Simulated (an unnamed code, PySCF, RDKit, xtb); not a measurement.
**Which structure has the formula C2FNaO?**

Only the formula C2FNaO is given. Aim: find the structure of lowest free energy at 298.15 K, then its properties.

The funnel: GFN2-xTB relaxations, single points with a density functional, relaxations at PBE0-D3(BJ)/pcseg-1, harmonic vibrations, and a last energy at a higher level. All values are calculated.

7 further runs of the same task are left out: 7 set aside as unsound or not needed.

**1. Possible bonding patterns**

A program enumerates the bonding patterns with one Lewis structure each (two rings at most, one unusual centre or charged pair), with their diastereomers. O–O, O–halogen and N–halogen bonds and N–N–N chains are not drawn. That gives 16 candidates.

c047 O=[C]1[Na-][C+]1F; c053 O=C(F)[C][Na] (triplet); c074 FC1=[C+][Na-][O]1; c092 O=C=[C](F)[Na]; c142 [C]=C(F)[O][Na] (triplet); c329 F[C@]1([Na])[C]O1 (triplet); c393 FC1=[C]2[Na-][O+]12; c432 O=C(F)[C][Na]; c440 FC1=[C]([Na])O1; c523 [C]=C(F)[O][Na]; c560 O=[C]([Na])[C]F; c600 F[C@]1([Na])[C]O1; c682 F[C@]12O[C+]1[Na-]2; c838 O=C=[C+][Na-][F]; c891 FC#C[O][Na]; c965 O=[C]([Na])[C]F (triplet).

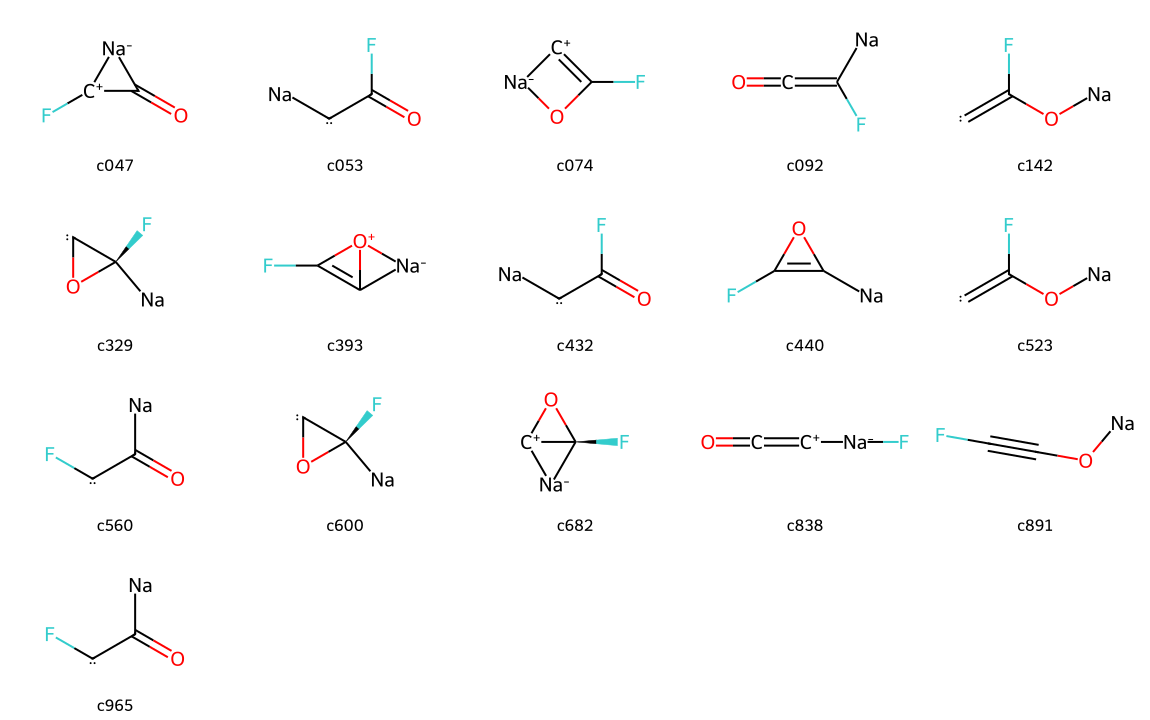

Structural formulas of the candidates.

Candidates are built by distance geometry, with a force field where one applies, in up to four conformers (letters a to d). 16 starts with atoms placed at random are added, to find patterns that the rules miss.

**2. Cheap relaxation of all starts**

All 36 starts are relaxed the same way. One of them, c393a (enumerated, embedded by distance geometry and UFF), in full:

start.xyz

```xyz
5
c393a
C     -2.596078     0.353354    -1.532785
C     -3.603587    -0.417756    -1.913785
F     -1.558259     0.617242    -0.697230
Na    -1.906216    -0.389047    -2.974527
O     -3.435119     0.825545    -2.537506
```

On the command line:

```
$ xtb start.xyz --gfn 2 --opt
```

What it wrote, shortened:

```text
* xtb version 6.7.1
[...]
          :  # basis functions                  20          :
[...]
          :  # electrons                        22          :
[...]
          :  Hamiltonian                  GFN2-xTB          :
[...]
          :  net charge                          0          :
          :  unpaired electrons                  0          :
[...]
   *** convergence criteria satisfied after 12 iterations ***
[...]
   *** GEOMETRY OPTIMIZATION CONVERGED AFTER 29 ITERATIONS ***
[...]
   *** convergence criteria satisfied after 3 iterations ***
[...]
         ::                     SUMMARY                     ::
         :::::::::::::::::::::::::::::::::::::::::::::::::::::
         :: total energy             -13.187330343229 Eh    ::
         :: gradient norm              0.000736071696 Eh/a0 ::
         :: HOMO-LUMO gap              1.597461809445 eV    ::
         ::.................................................::
         :: SCC energy               -13.286316602631 Eh    ::
         :: -> isotropic ES            0.094008294168 Eh    ::
         :: -> anisotropic ES         -0.004470958763 Eh    ::
         :: -> anisotropic XC         -0.002011198284 Eh    ::
         :: -> dispersion             -0.002064739331 Eh    ::
         :: repulsion energy           0.098986259403 Eh    ::
         :: add. restraining           0.000000000000 Eh    ::
         :: total charge               0.000000000000 e     ::
         :::::::::::::::::::::::::::::::::::::::::::::::::::::
[...]
        11        2.0000           -0.3394625              -9.2372 (HOMO)
        12                         -0.2807569              -7.6398 (LUMO)
[...]
     #   Z          covCN         q      C6AA      α(0)
     1   6 C        3.101     0.335    21.233     7.551
     2   6 C        2.186    -0.265    38.415    10.026
     3   9 F        0.784    -0.212    11.362     3.982
     4  11 Na       1.895     0.682    68.411    26.767
     5   8 O        1.959    -0.539    23.688     6.573
[...]
     #   Z sym  total        # sym  WBO       # sym  WBO       # sym  WBO
 ---------------------------------------------------------------------------
     1   6 C    3.859 --     2 C    1.859     5 O    1.038     3 F    0.957
     2   6 C    3.035 --     1 C    1.859     5 O    0.683     4 Na   0.390
                             3 F    0.104
     3   9 F    1.132 --     1 C    0.957     2 C    0.104
     4  11 Na   0.575 --     2 C    0.390     5 O    0.154
     5   8 O    1.922 --     1 C    1.038     2 C    0.683     4 Na   0.154
 ---------------------------------------------------------------------------
[...]
molecular dipole:
                 x           y           z       tot (Debye)
 q only:       -0.578      -1.217      -2.276
   full:       -0.370      -0.683      -2.663       7.050
molecular quadrupole (traceless):
[...]
          | TOTAL ENERGY              -13.187330343229 Eh   |
          | GRADIENT NORM               0.000736071696 Eh/α |
          | HOMO-LUMO GAP               1.597461809445 eV   |
           -------------------------------------------------
[...]
```

**3. What the search left**

32 of the 36 relaxations converged; 14 ended on a minimum already found. 18 distinct structures remain:

| label | start | SMILES after | spin | energy (kcal/mol) | note |
| --- | --- | --- | --- | --- | --- |
| c560b | drawn and random | [F][C]1[C]2[O][Na]12 ‡ | singlet | 0.0 | bonds changed |
| c669 | random and drawn | [O][C][C]1[F][Na]1 ‡ | singlet | 0.9 |  |
| c414 | random | [O][C][C]1[F][Na]1 ‡ | singlet | 1.1 |  |
| c891a | drawn | FC#C[O][Na] | singlet | 1.6 |  |
| c560a | drawn | [F][C][C]1[O][Na]1 ‡ | singlet | 2.8 | bonds changed |
| c432b | drawn | [F][C]1[C][Na][O]1 ‡ | singlet | 33.3 | bonds changed |
| c894 | random | [F]1[C]23[C]4[O]2[Na]143 ‡ | singlet | 38.3 |  |
| c137 | random | [C]1[O]2[Na]3[F][C]123 ‡ | singlet | 40.5 |  |
| c479 | random | [O]1[C]2[Na]3[F][C]123 ‡ | singlet | 42.9 |  |
| c600a | drawn and random | [F][C]12[C]3[O]1[Na]32 ‡ | singlet | 44.5 | bonds changed |
| c053b | drawn | [O][C][C][Na][F] ‡ | triplet | 46.5 | bonds changed |
| c965a | drawn | O=[C]([Na])[C]F | triplet | 53.3 |  |
| c142a | drawn | [C][C]1[O][Na]1[F] ‡ | triplet | 54.4 | bonds changed |
| c053a | drawn | [F][C]12[C][Na]1[O]2 ‡ | triplet | 59.8 | bonds changed |
| c965b | drawn | [O][C]1[Na][C]1[F] ‡ | triplet | 65.7 | bonds changed |
| c783 | random | [F].[O][C][C][Na] ‡ | singlet | 71.9 | fell apart |
| c038 | random | [C]1[O]2[C]3[F][Na]132 ‡ | singlet | 77.0 |  |
| c329a | drawn | [F][C]1[C]2[Na][O]12 ‡ | triplet | 91.5 | bonds changed |

‡ marks the bonded skeleton alone, with all bonds drawn single: no Lewis structure was assigned that passes a check against the bond lengths.

GFN2-xTB has no spin polarisation, so it can't rank spin states and is rough for open shells.

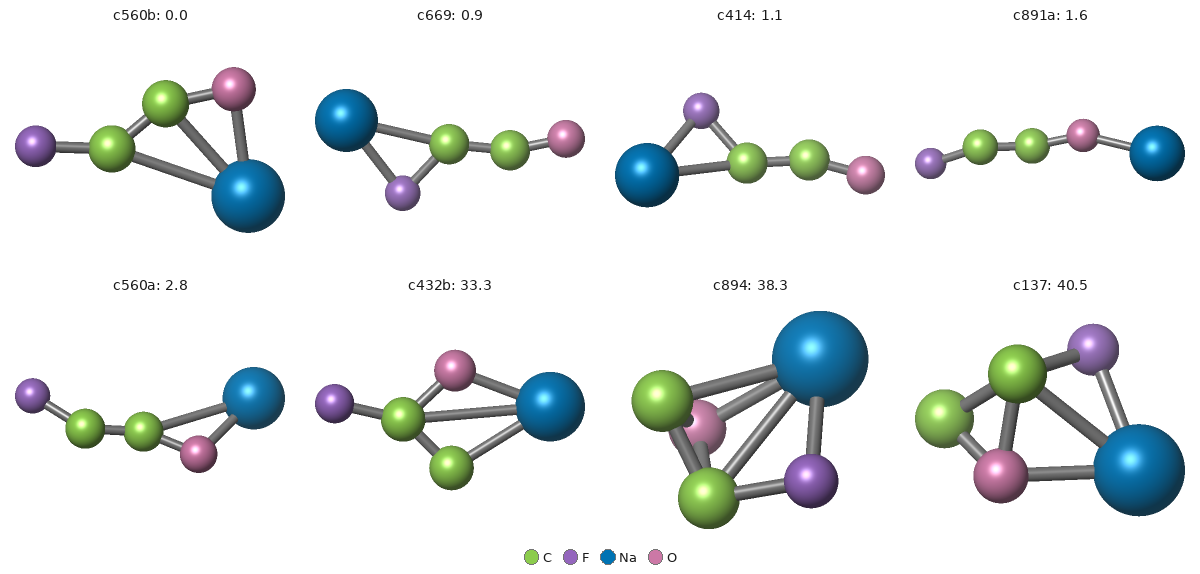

The 8 lowest minima that did not fall apart, with their GFN2-xTB energies in kcal/mol.

**4. Second filter: single points**

A choice of the minima (the low ones first, few conformers of a pattern, up to a cap) and the lowest that fell apart get a single point at r2SCAN-D4/def2-SVP on the tight-binding geometry, and one at HF/STO-3G for comparison. The lowest singlets are also tried as triplets at the same geometry (label ending in t). The first, c560b:

input.yaml

```yaml
crystal:
  periodic: [false, false, false]
  atoms:
    - {symbol: C, position_ang: [-2.406756, -0.571775, 1.745131]}
    - {symbol: C, position_ang: [-1.484553, -0.279315, 0.961797]}
    - {symbol: F, position_ang: [-0.295841, 0.354729, 1.019687]}
    - {symbol: Na, position_ang: [-3.551845, -1.530530, 0.111481]}
    - {symbol: O, position_ang: [-3.499032, -1.083199, 1.988273]}
basis:
  gaussian:
    orbitals: def2-SVP
hamiltonian:
  xc: r2scan
  dispersion: d4
scf:
  lower_state_search: "off"
```

On the command line:

```
$ dft run input.yaml --threads 1 --pin off --max-ram 2610MiB --events-out events.jsonl --progress --plain --runs-dir runs
```

What it wrote, shortened:

```text
Warning: RAYON_NUM_THREADS=1 ignored (pool sized by the plan → 1); use --threads N
Functional definition: r2SCAN
  name "r2SCAN"
[...]
782 factors; their error is unknown
[...]
mean field -11240.71331348 eV, -413.0885950413 hartree, gradient 2.0e-6 eV, S^2 0.000000; 0 other end points of the search recorded, 0 dependent functions left out
reference -11240.71333486 eV, -413.0885958269 hartree; 20, 20 occupied and 51, 51 virtual orbitals, 782 factors
Total energy: -11240.73205045 eV, -413.0892836122 hartree
Checks for a lower state left out: stability, starts, cluster_reference, orbital_swaps, neighbouring_geometries, increment
```

Run time: 4.2 s. Hardware: 1 thread of AMD EPYC (Zen 3), shared host.

Relative energies in kcal/mol, each column from its lowest structure that stays in one piece:

| label | SMILES | spin | GFN2-xTB | HF/STO-3G | r2SCAN-D4/def2-SVP |
| --- | --- | --- | --- | --- | --- |
| c669 | [O][C][C]1[F][Na]1 ‡ | singlet | 0.9 | 3.7 | 0.0 |
| c414 | [O][C][C]1[F][Na]1 ‡ | singlet | 1.1 | 4.2 | 0.1 |
| c560b | [F][C]1[C]2[O][Na]12 ‡ | singlet | 0.0 | 0.0 | 0.9 |
| c891a | FC#C[O][Na] | singlet | 1.6 | 3.0 | 6.7 |
| c560a | [F][C][C]1[O][Na]1 ‡ | singlet | 2.8 | 0.4 | 13.5 |
| c053b | [O][C][C][Na][F] ‡ | triplet | 46.5 | 46.6 | 23.6 |
| c669t | [O][C][C]1[F][Na]1 ‡ | triplet | – | – | 41.4 |
| c560bt | [F][C]1[C]2[O][Na]12 ‡ | triplet | – | – | 54.3 |
| c783 | [F].[O][C][C][Na] ‡ | singlet | 71.9 | 114.1 | 79.1 |

‡ marks the bonded skeleton alone, with all bonds drawn single: no Lewis structure was assigned that passes a check against the bond lengths.

**5. Third filter: density-functional geometries**

5 candidates are relaxed at PBE0-D3(BJ)/pcseg-1 (chosen among the lowest in one piece). The first, c669:

input.yaml

```yaml
crystal:
  periodic: [false, false, false]
  atoms:
    - {symbol: C, position_ang: [-0.555763, -0.171889, 0.789281]}
    - {symbol: C, position_ang: [0.183314, 0.587413, 1.485191]}
    - {symbol: F, position_ang: [-0.106972, -1.154075, -0.144019]}
    - {symbol: Na, position_ang: [-2.059058, -1.355030, -0.282180]}
    - {symbol: O, position_ang: [0.543649, 1.415631, 2.251687]}
basis:
  gaussian: {orbitals: pcseg-1.json}
hamiltonian: {xc: {name: PBE0}, dispersion: d3bj}
scf: {lower_state_search: "off"}
relax: {f_tol: 0.003}
```

The basis set pcseg-1 is read from a file made from the Basis Set Exchange's data (not shown).

On the command line:

```
$ dft run input.yaml --threads 1 --pin off --max-ram 2610MiB --events-out events.jsonl --progress --plain --runs-dir runs
```

What it wrote, shortened:

```text
Warning: RAYON_NUM_THREADS=1 ignored (pool sized by the plan → 1); use --threads N
[...]
Functional definition: PBE0
  name "PBE0"
[...]
705 factors; integrals over basis functions are off by at most 2.6e-4 eV
[...]
mean field -11240.06536092 eV, -413.0647832239 hartree, gradient 4.1e-7 eV, S^2 0.000000; 0 other end points of the search recorded, 0 dependent functions left out
[...]
reference -11240.06540860 eV, -413.0647849761 hartree; 20, 20 occupied and 46, 46 virtual orbitals, 705 factors
relax step   1: F+E_penalty+E_count = -11240.13545396 eV  Δ(F+E_penalty+E_count) = +0.000e0 eV  max|allowed force component| = 1.705e0 eV/Å  Δτ_max = 0.0000 Å  (18 SCF iters, accepted)
[...]
relax step   4: F+E_penalty+E_count = -11240.38865186 eV  Δ(F+E_penalty+E_count) = -1.391e-2 eV  max|allowed force component| = 1.948e-1 eV/Å  Δτ_max = 0.0353 Å  (23 SCF iters, accepted)
[...]
relax step  12: F+E_penalty+E_count = -11240.39904451 eV  Δ(F+E_penalty+E_count) = -3.153e-8 eV  max|allowed force component| = 3.023e-3 eV/Å  Δτ_max = 0.0007 Å  (15 SCF iters, accepted)
[...]
relax step  13: F+E_penalty+E_count = -11240.39904503 eV  Δ(F+E_penalty+E_count) = -5.221e-7 eV  max|allowed force component| = 1.820e-3 eV/Å  Δτ_max = 0.0002 Å  (13 SCF iters, accepted)
Total energy: -11240.39909116 eV, -413.0770475841 hartree
Atom 0 at    -0.582344    -0.215353     0.749845 Å, force    -0.000787     0.001820     0.001743 eV/Å
Atom 1 at     0.126575     0.595746     1.493182 Å, force    -0.000427    -0.000538    -0.000600 eV/Å
Atom 2 at     0.112589    -1.127983    -0.124871 Å, force     0.001116    -0.001770    -0.001675 eV/Å
Atom 3 at    -2.216119    -1.332025    -0.256791 Å, force     0.000044     0.000098     0.000100 eV/Å
Atom 4 at     0.564469     1.401666     2.238595 Å, force     0.000055     0.000390     0.000432 eV/Å
Dipole moment:    -1.411296    -1.040145    -0.940465 e Å
Checks for a lower state left out: stability, starts, cluster_reference, orbital_swaps, neighbouring_geometries, increment
```

It took 56 s on 1 thread of AMD EPYC (Zen 3), shared host.

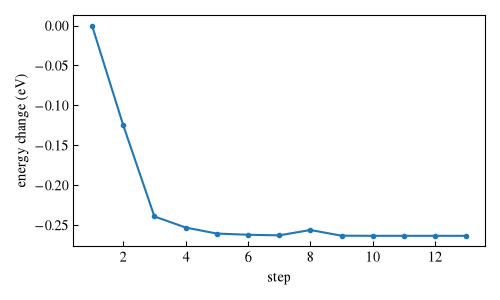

Energy along the run, all evaluated steps.

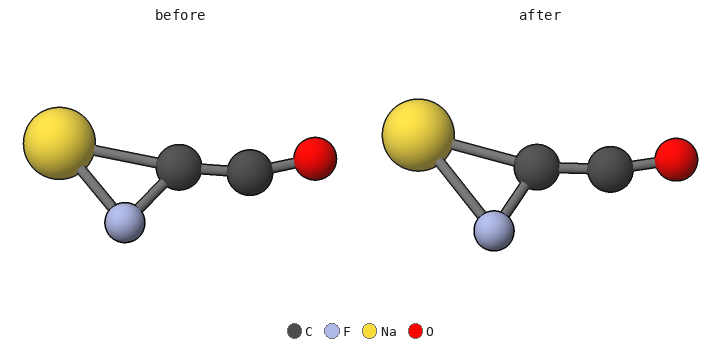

Before and after, at one scale.

After the run. Bond lengths: C1–C2 1.309 Å, C1–Na4 2.220 Å, F3–Na4 2.341 Å, C2–O5 1.182 Å. Angles: C1–C2–O5 168.9°, C2–C1–Na4 165.4°, C1–Na4–F3 36.7°.

**6. The relaxed candidates**

| label | spin | r2SCAN-D4/def2-SVP (kcal/mol) | PBE0-D3(BJ)/pcseg-1, relaxed (kcal/mol) | time | note |
| --- | --- | --- | --- | --- | --- |
| c669 | singlet | 0.0 | 0.0 | 56 s |  |
| c414 | singlet | 0.1 | 0.0 | 65 s | same minimum as c669 |
| c560b | singlet | 0.9 | 0.2 | 70 s |  |
| c560a | singlet | 13.5 | 0.2 | 2.8 min | same minimum as c560b |
| c891a | singlet | 6.7 | 7.5 | 61 s |  |

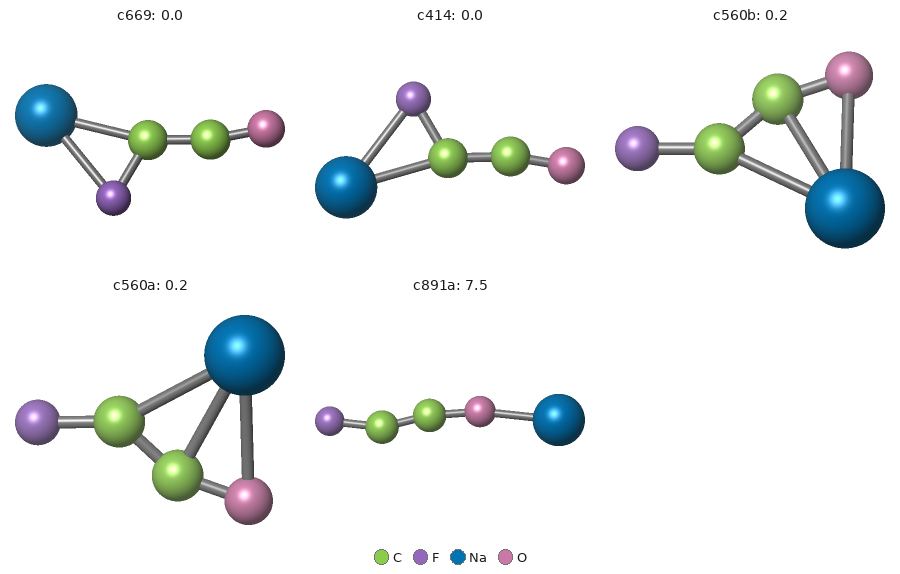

The relaxed structures, with energies at PBE0-D3(BJ)/pcseg-1 in kcal/mol.

**7. Are they minima? Harmonic frequencies**

The lowest few in one piece go on as finalists. Harmonic vibrations at PBE0-D3(BJ)/pcseg-1 test each finalist and give the zero-point energy and the thermal terms. The first, c669:

input.yaml

```yaml
crystal:
  periodic: [false, false, false]
  atoms:
    - {symbol: C, position_ang: [-0.582344, -0.215353, 0.749845]}
    - {symbol: C, position_ang: [0.126575, 0.595746, 1.493182]}
    - {symbol: F, position_ang: [0.112589, -1.127983, -0.124871]}
    - {symbol: Na, position_ang: [-2.216119, -1.332025, -0.256791]}
    - {symbol: O, position_ang: [0.564469, 1.401666, 2.238595]}
basis:
  gaussian: {orbitals: pcseg-1.json}
magnetization: {spin_polarized: false}
hamiltonian: {xc: pbe0, dispersion: d3bj}
scf: {lower_state_search: "off"}
phonons: {}
```

The basis set pcseg-1 is read from a file made from the Basis Set Exchange's data (not shown).

On the command line:

```
$ dft run input.yaml --threads 1 --pin off --max-ram 2610MiB --events-out events.jsonl --progress --plain --runs-dir runs
```

What it wrote, shortened:

```text
Warning: RAYON_NUM_THREADS=1 ignored (pool sized by the plan → 1); use --threads N
Functional definition: PBE0
  name "PBE0"
[...]
703 factors; integrals over basis functions are off by at most 2.5e-4 eV
[...]
mean field -11240.32928047 eV, -413.0744820884 hartree, gradient 2.4e-6 eV, S^2 0.000000; 0 other end points of the search recorded, 0 dependent functions left out
[...]
reference -11240.32932665 eV, -413.0744837854 hartree; 20, 20 occupied and 46, 46 virtual orbitals, 703 factors
[...]
703 factors; integrals over basis functions are off by at most 2.5e-4 eV
mean field -11240.32919994 eV, -413.0744791289 hartree, gradient 1.9e-6 eV, S^2 0.000000; 0 other end points of the search recorded, 0 dependent functions left out
[...]
reference -11240.32924610 eV, -413.0744808252 hartree; 20, 20 occupied and 46, 46 virtual orbitals, 703 factors
[...]
703 factors; integrals over basis functions are off by at most 2.5e-4 eV
[...]
mean field -11240.32914926 eV, -413.0744772666 hartree, gradient 2.3e-6 eV, S^2 0.000000; 0 other end points of the search recorded, 0 dependent functions left out
[...]
reference -11240.32919543 eV, -413.0744789632 hartree; 20, 20 occupied and 46, 46 virtual orbitals, 703 factors
Total energy: -11240.39908389 eV, -413.0770473168 hartree
Atom 0 at    -0.582344    -0.215353     0.749845 Å, force    -0.000743     0.001819     0.001740 eV/Å
Atom 1 at     0.126575     0.595746     1.493182 Å, force    -0.000357    -0.000492    -0.000554 eV/Å
Atom 2 at     0.112589    -1.127983    -0.124871 Å, force     0.001145    -0.001770    -0.001676 eV/Å
Atom 3 at    -2.216119    -1.332025    -0.256791 Å, force    -0.000004     0.000118     0.000119 eV/Å
Atom 4 at     0.564469     1.401666     2.238595 Å, force    -0.000042     0.000326     0.000372 eV/Å
Dipole moment:    -1.411297    -1.040145    -0.940465 e Å
Vibrations: 67.15 94.91 223.08 356.84 497.04 661.16 835.37 1323.95 2149.37 cm⁻¹, zero-point energy 0.384901 eV
Checks for a lower state left out: stability, starts, cluster_reference, orbital_swaps, neighbouring_geometries, increment
```

It took 2 min on 1 thread of AMD EPYC (Zen 3), shared host.

**8. Zero-point energy and free-energy terms**

At 298.15 K and 1 atm, ideal gas, rigid rotor and harmonic oscillator:

| label | SMILES | spin | point group | lowest mode (cm⁻¹) | zero-point (kcal/mol) | G − E (kcal/mol) |
| --- | --- | --- | --- | --- | --- | --- |
| c669 | [O][C][C]1[F][Na]1 ‡ | singlet | Cs | 67 | 8.9 | -10.0 |
| c560b | [F][C]1[C]2[O][Na]12 ‡ | singlet | Cs | 89 | 9.1 | -9.5 |
| c891a | FC#C[O][Na] | singlet | Cs | 30 | 8.8 | -10.3 |

‡ marks the bonded skeleton alone, with all bonds drawn single: no Lewis structure was assigned that passes a check against the bond lengths.

**9. Energies at the top level**

Each finalist gets a single point at CCSD(T)/def2-TZVPP.

c669, CCSD(T)/def2-TZVPP:

input.yaml

```yaml
basis:
  gaussian:
    orbitals: def2-TZVPP
crystal:
  periodic: [false, false, false]
  atoms:
    - {symbol: C, position_ang: [-0.582344, -0.215353, 0.749845]}
    - {symbol: C, position_ang: [0.126575, 0.595746, 1.493182]}
    - {symbol: F, position_ang: [0.112589, -1.127983, -0.124871]}
    - {symbol: Na, position_ang: [-2.216119, -1.332025, -0.256791]}
    - {symbol: O, position_ang: [0.564469, 1.401666, 2.238595]}
correlation:
  method: ccsd_t
  frozen_orbitals: {F: 1, C: 1, Na: 1, O: 1}
```

On the command line:

```
$ dft run input.yaml --threads 1 --pin off --max-ram 2610MiB --events-out events.jsonl --progress --plain --runs-dir runs
```

What it wrote, shortened:

```text
Warning: RAYON_NUM_THREADS=1 ignored (pool sized by the plan → 1); use --threads N
Functional definition: HF
  name "HF"
[...]
1101 factors; integrals over basis functions are off by at most 6.4e-4 eV
[...]
mean field -11208.76638732 eV, -411.9145671593 hartree, gradient 9.7e-6 eV, S^2 0.000000; 0 other end points of the search recorded, 0 dependent functions left out
5 core orbitals not correlated: weight in the atoms' cores, before any rotation towards them, 1.000 or more for the frozen orbitals, at most 0.000 for the correlated occupied ones
reference -11208.76638732 eV, -411.9145671593 hartree; 15, 15 occupied and 136, 136 virtual orbitals, 1101 factors
second order -25.87429832 eV of doubles, -0.00000000 eV of singles
cycle   1  -25.22339646 eV  change    6.5e-1 eV  update   1.4e-1
[...]
cycle  13  -26.01882261 eV  change   -1.0e-5 eV  update   8.1e-6
perturbative correction -1.06765554 eV, -0.0392356173 hartree
Total energy: -11235.85286547 eV, -412.9099768713 hartree
```

Run time: 3 min. Hardware: 1 thread of AMD EPYC (Zen 3), shared host; peak memory 1.3 GiB.

[end of part 1 of 2]
